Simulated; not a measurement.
# Simulated STM of Fe monolayer on Ir(111), started ferromagnetic, part 2 of 3

Wanted: filled- and empty-state images of Fe monolayer on Ir(111), started ferromagnetic.

Plane-wave DFT, PBE, built-in PAW (the session's first sound run).

So far, work function, upper face (eV): step 2 (relaxing the slab) 4.64.

**3. Images and spectra**

This step: plane-wave DFT, PBE, built-in PAW; Tersoff-Hamann images.

In the Tersoff-Hamann model the current follows the density of the states between the Fermi level and the bias, at the tip's place. That density is a faint tail, so the mesh is dense, empty bands are added and converged tightly, and narrow windows give the spectrum.

The input, input.yaml:

```yaml
crystal:
  lattice:
    - [5.4305800795, 0.0, 0.0]
    - [1.3576450199, 2.3515101531, 0.0]
    - [0.0, 0.0, 25.783192793]
  atoms:
    - { symbol: Ir, position: [0.33333333, 0.66666667, 0.3296721267] }
    - { symbol: Ir, position: [0.83333333, 0.66666667, 0.3296721267] }
    - { symbol: Ir, position: [0.0, 0.0, 0.4156593452] }
    - { symbol: Ir, position: [0.5, 0.0, 0.4156593452] }
    - { symbol: Ir, position: [0.1666666685, 0.3333333315, 0.5017276179] }
    - { symbol: Ir, position: [0.6666666685, 0.3333333315, 0.5017276179] }
    - { symbol: Ir, position: [0.3333333376, 0.6666666624, 0.5899559911] }
    - { symbol: Ir, position: [0.8333333376, 0.6666666624, 0.5899559911] }
    - { symbol: Fe, position: [5.4e-09, -5.4e-09, 0.6709014369], spin: 3.0 }
    - { symbol: Fe, position: [0.5000000054, -5.4e-09, 0.6709014369], spin: 3.0 }
magnetization:
  spin_polarized: true
kpoints:
  mp_grid: { grid: [12, 24, 1] }
hamiltonian:
  xc: pbe
scf:
  occupations: { method: fermi_dirac, width: 0.05 }
  convergence: { dr2_threshold: 1.0e-09 }
  n_extra_bands: 22
efield:
  axis: 3
  dipole_correction: true
  ramp_position: 0.97
  ramp_width: 0.06
output:
  band_densities:
    - { e_range: [-0.2, 0] }
    - { e_range: [-0.7, 0] }
    - { e_range: [-1.5, 0] }
    - { e_range: [0, 0.2] }
    - { e_range: [0, 0.7] }
    - { e_range: [0, 1.5] }
    - { e_range: [-2.0, -1.8] }
    - { e_range: [-1.8, -1.6] }
    - { e_range: [-1.6, -1.4] }
    - { e_range: [-1.4, -1.2] }
    - { e_range: [-1.2, -1.0] }
    - { e_range: [-1.0, -0.8] }
    - { e_range: [-0.8, -0.6] }
    - { e_range: [-0.6, -0.4] }
    - { e_range: [-0.4, -0.2] }
    - { e_range: [0.2, 0.4] }
    - { e_range: [0.4, 0.6] }
    - { e_range: [0.6, 0.8] }
    - { e_range: [0.8, 1.0] }
    - { e_range: [1.0, 1.2] }
    - { e_range: [1.2, 1.4] }
    - { e_range: [1.4, 1.6] }
    - { e_range: [1.6, 1.8] }
    - { e_range: [1.8, 2.0] }
  band_residual_tolerance: 0.0001
  dos: { projected: true, e_range: [-5, 4] }
  write_potential: true
  write_density: true
  volumetric_format: npy
```

On the command line:

```sh
$ dft run input.yaml --threads 4 --pin off --max-ram 6144MiB --backend cpu --events-out ev --progress --plain --runs-dir out
```

Numbers of over 12 decimals in the logs are rounded to 6 here.

What it wrote:

```text
[...]
Crystal: 10 atoms, lattice volume = 329.253 Å³
Basis set: ecut = 420 eV, 6437 PW (Γ)
Bands: 106, of which v1, the nominal top of the filled ones, is band 84 counted from 1 (83 counted from 0)
Symmetry: 4 space group operations
k-points: 85 of 288 (time reversal used)
[...]
Starting moments: Σ|m| = 6 μB on 2 of 10 sites
[...]
SCF iter   1: F=—  HF=-104440.061455 eV  |F-HF|=—  |Δ(HF+E_count)|=         —  Δρ=2.27e-2 (↑1.72e-2 ↓2.27e-2)  dr2=1.13e1  dr2_m=3.76e-1  M=6.246 μB ∫|m|=6.540 μB  β_m=1.00  ethr=3.10e-3  p=-0.000 e·Å  D=-1.22e-6 V/Å  ΔV_dip=0.00 eV  dr2_dipole=1.17e0  V_vac-E_F(+/−)=6.65/6.65 eV  ⟨swp⟩=7.8  Hψ=78754  notcnv=0  defer=272
[...]
SCF iter  18: F=-104439.628417 eV  HF=-104439.628417 eV  |F-HF|=7.28e-11  |Δ(HF+E_count)|=  1.75e-10  Δρ=7.31e-8 (↑5.19e-8 ↓7.31e-8)  dr2=1.97e-10  dr2_m=3.81e-12  M=5.581 μB ∫|m|=6.370 μB  ethr=1.00e-12  p=0.063 e·Å  D=3.49e-2 V/Å  ΔV_dip=-0.90 eV  dr2_dipole=8.83e-11  V_vac-E_F(+/−)=4.59/5.49 eV  ⟨swp⟩=14.6  Hψ=65593  notcnv=0
SCF 1 converged in 18 iterations: F = -104439.628417 eV  dr2 = 1.97e-10
[...]
solved again in the potential of the output density, not every published eigenvalue holds within its bar: in spin ↑, 728 eigenvalues moved, the lowest at band 8; the one that moved furthest (k=68, band 9), published at -81.234 eV, moved by -0.00013 eV, against a bar of 0.00012 eV; in spin ↓, 728 eigenvalues moved, the lowest at band 8; the one that moved furthest (k=68, band 9), published at -78.031 eV, moved by -0.0 [...]
[...]
NSCF: frozen V_eff on 33 k-points
efield: sawtooth ramp at fractional position 0.9700 (kept from the solve that this one continues, or follows in the run), width 0.0600; the density the first Hamiltonian is built on has a dipole p = 0.063 e·Å; the dipole correction subtracts the counter field D = 3.49e-2 V/Å, which shifts the + side's vacuum level by -0.90 eV against the − side's; the planar-averaged density in the ramp window peaks in size at 1.5e-5 e/Å³
SCF converged after 18 iterations
Magnetization: 5.5806 μB (86.7903 up, 81.2097 down)
Absolute magnetization: 6.3748 μB (∫|ρ↑−ρ↓|, with the PAW one-centre terms)
[...]
Per-site moments (μB) at R_I (Å): [(0.011861, 1.120057), (0.011861, 1.120057), (-0.00857803, 1.120057), (-0.00857803, 1.120057), (-0.092362, 1.120057), (-0.092362, 1.120057), (0.058537, 1.076720), (0.058537, 1.076720), (2.798859, 1.076720), (2.798859, 1.076720)]
Free energy (F): -104439.628417 eV
[...]
Internal energy: -104439.535960 eV  (E = F + TS)
E sigma→0 (E₀):  -104439.582189 eV
Entropy (-TS):   -0.092458 eV (-9.246 meV/atom)
Fermi energy:    7.239205 eV
Dipole field:    D = 0.034869 V/Å  (p = 0.063447 e·Å, saw-weighted, corrected)
Work function:   Φ+ = 4.5867 eV   Φ− = 5.4857 eV
[...]
--- Band table (eV; the first three rows and the last of 170) ---
  k-point 0 ↑: bands = [... 80 lower, 6.4766, 6.4766, 6.4850, 6.6751, 6.8074, 7.2839, 7.2839, 7.2843, ... 18 higher]
  k-point 1 ↑: bands = [... 80 lower, 6.4202, 6.4942, 6.5491, 6.5710, 6.7469, 6.9966, 7.1320, 7.2856, ... 18 higher]
  k-point 2 ↑: bands = [... 80 lower, 6.1160, 6.4034, 6.4532, 6.5199, 6.6037, 6.7121, 7.0086, 7.2902, ... 18 higher]
  k-point 84 ↓: bands = [... 80 lower, 7.4997, 7.4997, 8.0325, 8.0325, 8.3601, 8.3601, 8.5981, 8.5981, ... 18 higher]
--- Band densities, each state counted as filled ---
  window                                       electrons  max residual (eV)  cut levels
  e_range: [-0.2, 0]                 0.819444 + 1.520833             3.1e-6           0
  e_range: [-0.7, 0]                 3.583333 + 4.961806             3.1e-6           0
  e_range: [-1.5, 0]                 8.902778 + 9.611111             3.1e-6           0
  e_range: [0, 0.2]                  1.291667 + 1.472222             8.3e-6           0
  e_range: [0, 0.7]                  4.020833 + 4.885417             3.5e-5           0
  e_range: [0, 1.5]                 7.329861 + 10.878472             4.3e-5           0
  e_range: [-2, -1.8]                1.333333 + 1.375000             2.5e-6           0
  e_range: [-1.8, -1.6]              2.020833 + 1.045139             2.5e-6           0
  e_range: [-1.6, -1.4]              1.152778 + 1.020833             2.7e-6           0
  e_range: [-1.4, -1.2]              1.555556 + 0.899306             2.6e-6           0
  e_range: [-1.2, -1]                1.361111 + 1.611111             2.7e-6           0
  e_range: [-1, -0.8]                1.281250 + 1.052083             2.5e-6           0
  e_range: [-0.8, -0.6]              1.434028 + 1.107639             2.4e-6           0
  e_range: [-0.6, -0.4]              1.201389 + 1.270833             2.8e-6           0
  e_range: [-0.4, -0.2]              0.770833 + 1.649306             2.8e-6           0
  e_range: [0.2, 0.4]                0.881944 + 1.479167             9.8e-6           0
  e_range: [0.4, 0.6]                1.315972 + 1.048611             3.5e-5           0
  e_range: [0.6, 0.8]                1.350694 + 1.371528             4.3e-5           0
  e_range: [0.8, 1]                  0.875000 + 1.434028             3.2e-5           0
  e_range: [1, 1.2]                  1.052083 + 1.288194             3.5e-5           0
  e_range: [1.2, 1.4]                0.322917 + 1.833333             3.1e-5           0
  e_range: [1.4, 1.6]                0.343750 + 1.670139             3.8e-5           0
  e_range: [1.6, 1.8]                0.406250 + 0.947917             3.1e-5           0
  e_range: [1.8, 2]                  0.312500 + 0.333333             3.3e-5           0
```

Elapsed: 9 min, on 4 threads of Arm Neoverse V1, shared host; peak memory 5.3 GiB; 36 min of CPU time.

Reading the cycles: dr2 is the Hartree energy of the density residual (eV), the measure of convergence; HF is the Harris–Foulkes estimate of the energy, which meets the free energy F at convergence.

Numbers from this step:

* energy at zero smearing: -104439.5822 eV
* total moment: 5.581 μB
* work function, upper face: 4.587 eV
* work function, lower face: 5.486 eV
* dipole along the normal: 0.06345 e·Å
* decay constant at -0.2 V: 1.255 Å⁻¹
* decay constant at -0.7 V: 1.187 Å⁻¹
* decay constant at -1.5 V: 1.213 Å⁻¹
* decay constant at +0.2 V: 1.069 Å⁻¹
* decay constant at +0.7 V: 1.068 Å⁻¹
* decay constant at +1.5 V: 1.056 Å⁻¹
* step between the vacuum levels: -0.8991 eV

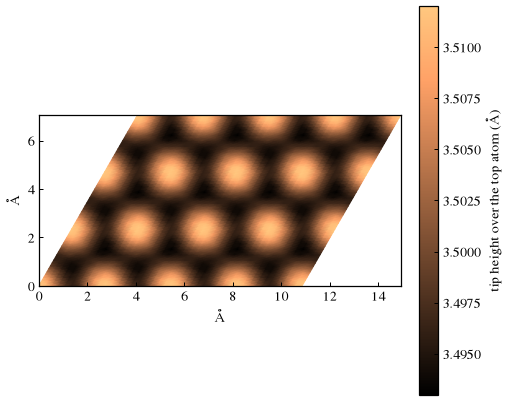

Tip height over the top atom over a1 and a2. Constant current at the density 4.781e-04 e/Å^3, sample bias +1.5 V. The cell is repeated, with its origin at the lower left corner.

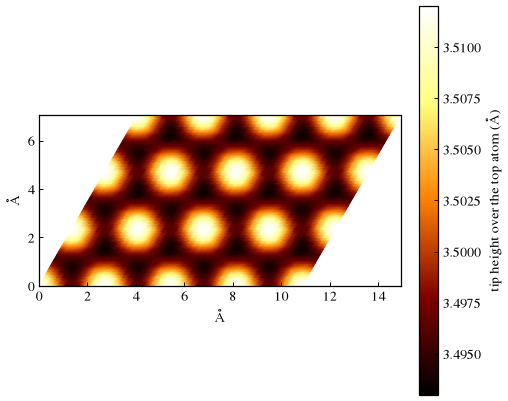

Tip height over the top atom over a1 and a2. Constant current at the density 4.314e-04 e/Å^3, sample bias +1.5 V, tip polarisation 0.4 along the up spin. The cell is repeated, with its origin at the lower left corner.

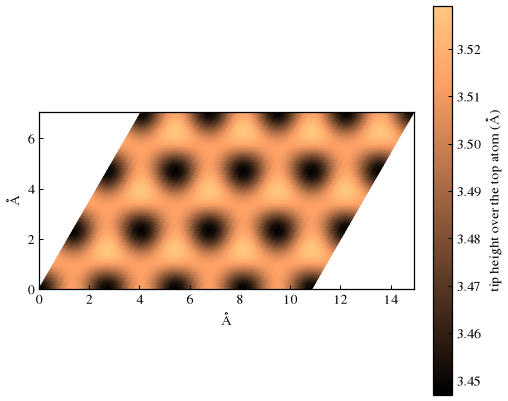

Tip height over the top atom over a1 and a2. Constant current at the density 2.544e-05 e/Å^3, sample bias -0.2 V. The cell is repeated, with its origin at the lower left corner.

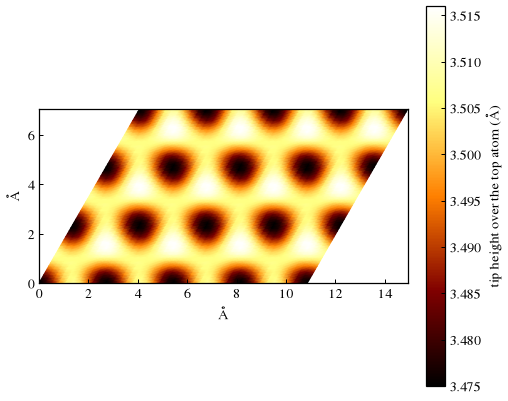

Tip height over the top atom over a1 and a2. Constant current at the density 2.564e-05 e/Å^3, sample bias -0.2 V, tip polarisation 0.4 along the up spin. The cell is repeated, with its origin at the lower left corner.

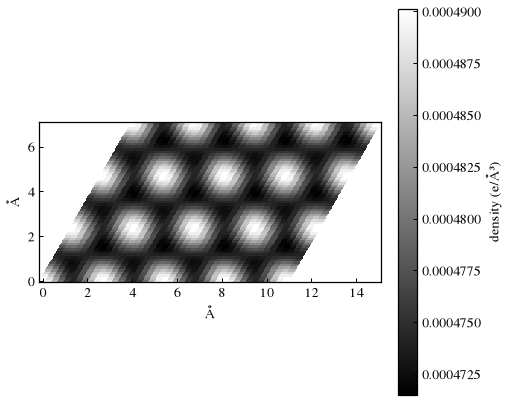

Density over a1 and a2. Constant height 3.5 Å over the top atom, sample bias +1.5 V. The cell is repeated, with its origin at the lower left corner.

Local density of states 4 A over the top atom against energy, zero at the Fermi level; values in e/(Å³ eV):

```csv
energy (eV),mean over the cell,over the first top atom,over the second top atom,over Fe (atom 9),over Ir (atom 7)
-1.90,1.0e-5,1.0e-5,1.0e-5,1.0e-5,1.0e-5
-1.70,1.3e-5,1.3e-5,1.3e-5,1.3e-5,1.3e-5
-1.50,1.2e-5,1.2e-5,1.2e-5,1.2e-5,1.2e-5
-1.30,1.7e-5,1.8e-5,1.8e-5,1.8e-5,1.7e-5
-1.10,3.7e-5,3.6e-5,3.6e-5,3.6e-5,3.7e-5
-0.90,4.2e-5,4.2e-5,4.2e-5,4.2e-5,4.2e-5
-0.70,4.5e-5,4.5e-5,4.5e-5,4.5e-5,4.5e-5
-0.50,3.1e-5,3.1e-5,3.1e-5,3.1e-5,3.1e-5
-0.30,7.3e-5,7.1e-5,7.1e-5,7.1e-5,7.4e-5
-0.10,3.6e-5,3.4e-5,3.4e-5,3.4e-5,3.8e-5
0.10,2.3e-4,2.3e-4,2.3e-4,2.3e-4,2.4e-4
0.30,1.2e-4,1.2e-4,1.2e-4,1.2e-4,1.2e-4
0.50,7.0e-5,7.1e-5,7.1e-5,7.1e-5,7.0e-5
0.70,4.9e-5,5.0e-5,5.0e-5,5.0e-5,4.9e-5
0.90,1.0e-4,1.1e-4,1.1e-4,1.1e-4,1.0e-4
1.10,1.0e-4,1.1e-4,1.1e-4,1.1e-4,1.0e-4
1.30,9.0e-5,9.4e-5,9.4e-5,9.4e-5,8.8e-5
1.50,9.7e-5,1.0e-4,1.0e-4,1.0e-4,9.5e-5
1.70,1.7e-4,1.7e-4,1.7e-4,1.7e-4,1.6e-4
1.90,1.4e-4,1.4e-4,1.4e-4,1.4e-4,1.4e-4
```

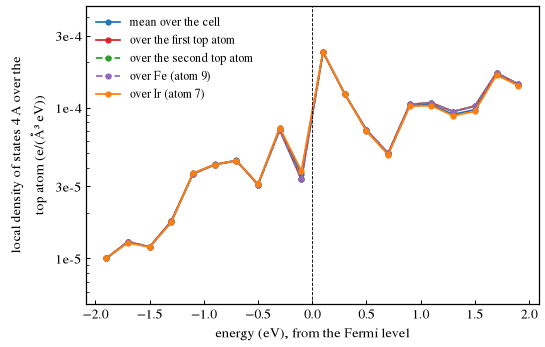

Local density of states 4 A over the top atom against energy.

Table of spin polarisation of the vacuum states at 4 A by energy, zero at the Fermi level:

```csv
energy (eV),mean over the cell,over the first top atom,over the second top atom,over Fe (atom 9),over Ir (atom 7)
-1.90,0.489,0.496,0.496,0.496,0.487
-1.70,0.0726,0.0976,0.0976,0.0976,0.0525
-1.50,0.302,0.319,0.319,0.319,0.298
-1.30,0.314,0.339,0.339,0.339,0.304
-1.10,-0.372,-0.337,-0.337,-0.337,-0.386
-0.90,0.599,0.629,0.629,0.629,0.588
-0.70,0.509,0.535,0.535,0.535,0.502
-0.50,0.413,0.456,0.456,0.456,0.399
-0.30,0.560,0.608,0.608,0.608,0.531
-0.10,0.120,0.231,0.231,0.231,0.0557
0.10,-0.760,-0.757,-0.757,-0.757,-0.763
0.30,-0.455,-0.451,-0.451,-0.451,-0.459
0.50,0.313,0.315,0.315,0.315,0.313
0.70,-0.256,-0.254,-0.254,-0.254,-0.254
0.90,0.0707,0.0641,0.0641,0.0641,0.0763
1.10,0.0136,0.00259,0.00259,0.00259,0.0232
1.30,0.241,0.196,0.196,0.196,0.263
1.50,0.0497,0.0171,0.0171,0.0171,0.0664
1.70,0.0794,0.0661,0.0661,0.0661,0.0842
1.90,0.293,0.297,0.297,0.297,0.290
```

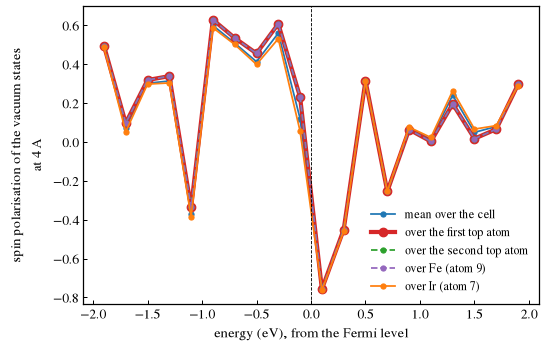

Spin polarisation of the vacuum states at 4 A, plotted against energy.

States from -1.5 to 0 eV. Table of planar mean of the window's density by height over the top atom:

```
height over the top atom (Å)  planar mean of the window's density (e/Å³)
                        1.50                                      0.0200
                        1.75                                      0.0116
                        2.00                                     0.00662
                        2.25                                     0.00372
                        2.50                                     0.00207
                        2.75                                     0.00115
                        3.00                                      6.4e-4
                        3.25                                      3.5e-4
                        3.50                                      1.9e-4
                        3.75                                      1.1e-4
                        4.00                                      5.7e-5
                        4.25                                      3.1e-5
                        4.50                                      1.7e-5
                        4.75                                      9.2e-6
                        5.00                                      5.0e-6
                        5.25                                      2.7e-6
                        5.50                                      1.5e-6
                        5.75                                      7.8e-7
                        6.00                                      4.2e-7
                        6.25                                      2.3e-7
                        6.50                                      1.2e-7
                        6.75                                      6.8e-8
```

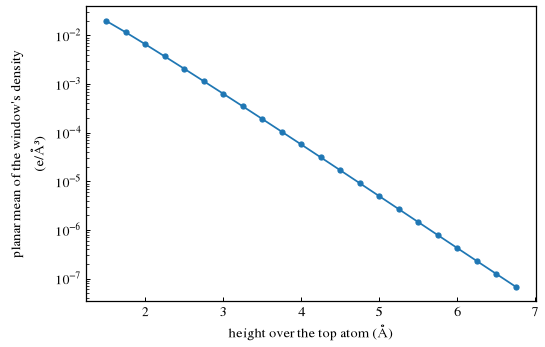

Planar mean of the window's density against height over the top atom.

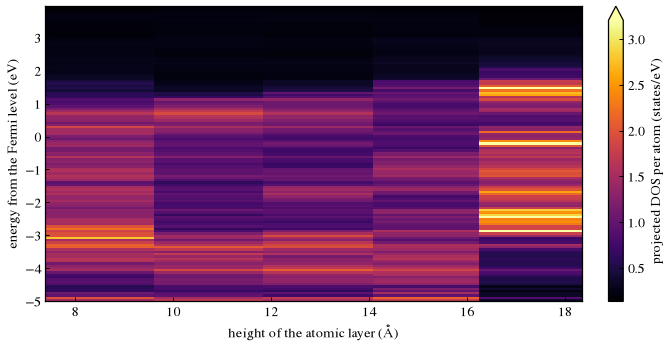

Projected DOS per atom over height of the atomic layer and energy from the Fermi level. Layers: Ir2 Ir2 Ir2 Ir2 Fe2 from below.

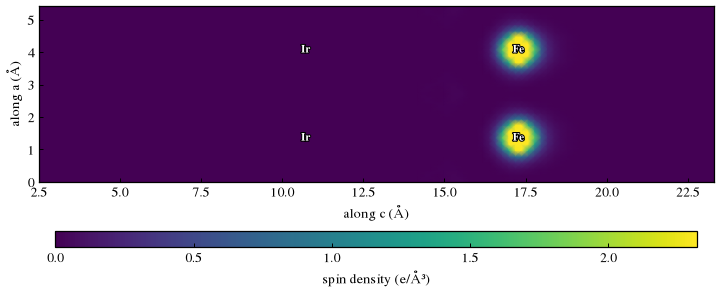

Spin density in the ca plane at fractional y = 0.000, with atoms of Ir and Fe within 0.2 Å of it. The map starts off the cell's origin, so that atoms lie inside it. The far vacuum is left out of the map.

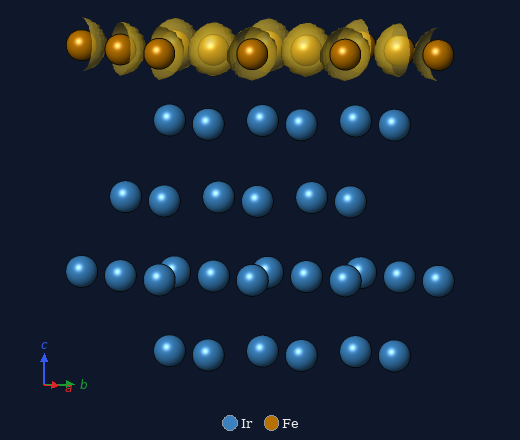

Surface of spin density = 0.42 e/Å³, which holds about 70 % of the integral of its size. 1×3×1 cells are drawn.

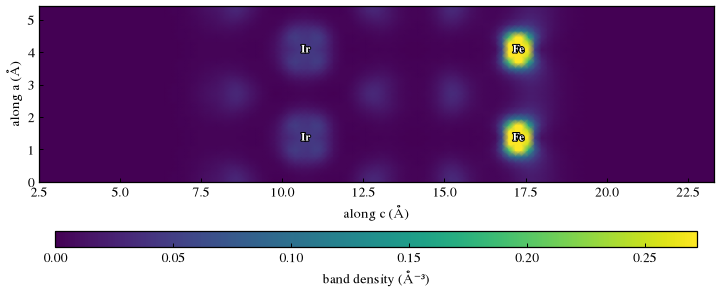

Band density in the ca plane at fractional y = 0.000, with atoms of Ir and Fe within 0.2 Å of it. The map starts off the cell's origin, so that atoms lie inside it. The far vacuum is left out of the map.

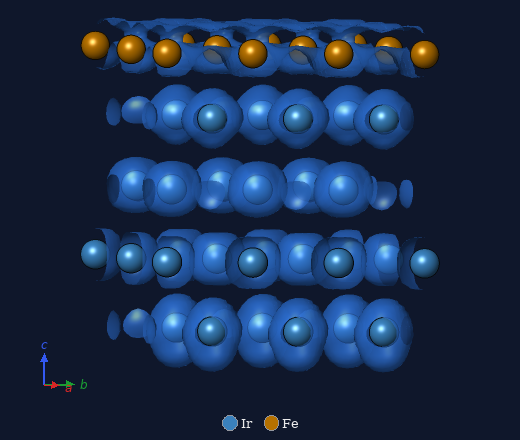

Surface of band density = 0.017 Å⁻³, which holds about 70 % of the integral of its size. 1×3×1 cells are drawn.

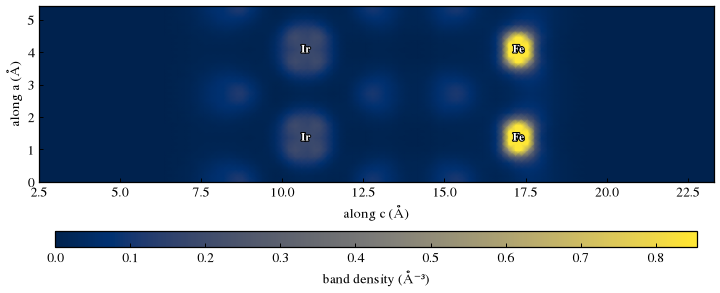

Band density in the ca plane at fractional y = 0.000, with atoms of Ir and Fe within 0.2 Å of it. The map starts off the cell's origin, so that atoms lie inside it. The far vacuum is left out of the map.

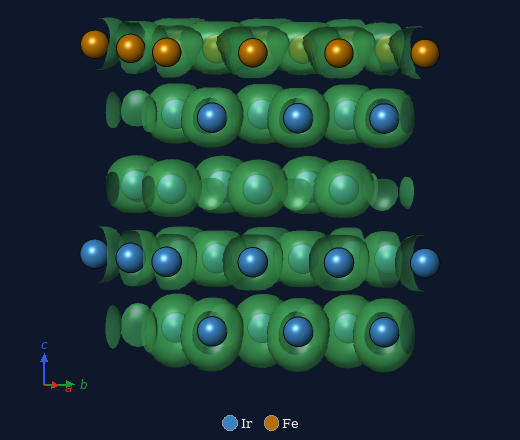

Surface of band density = 0.056 Å⁻³, which holds about 70 % of the integral of its size. 1×3×1 cells are drawn.

By hand: a state at energy E under a flat barrier decays with κ = 0.512 √(barrier in eV) Å⁻¹. For the window at +0.2 V the mean barrier is 4.59 − (+0.10) = 4.49 eV, so κ = 1.09 Å⁻¹ for states at the zone centre; the fit gives 1.07 Å⁻¹. The two agree.

Over the biases and setpoints the corrugation runs from 0.0015 to 0.083 Å.

(Continued in part 3 of 3.)

[Logs are printed without paths, hosts, clocks, repeated set-up lines and the standing remarks that a program may print on its own settings, such as how far it seeks lower states.]

[Hosts, paths, dates, database ids (printed as entryN), source tags and the programs' standing remarks are cut or masked in the printed files.]
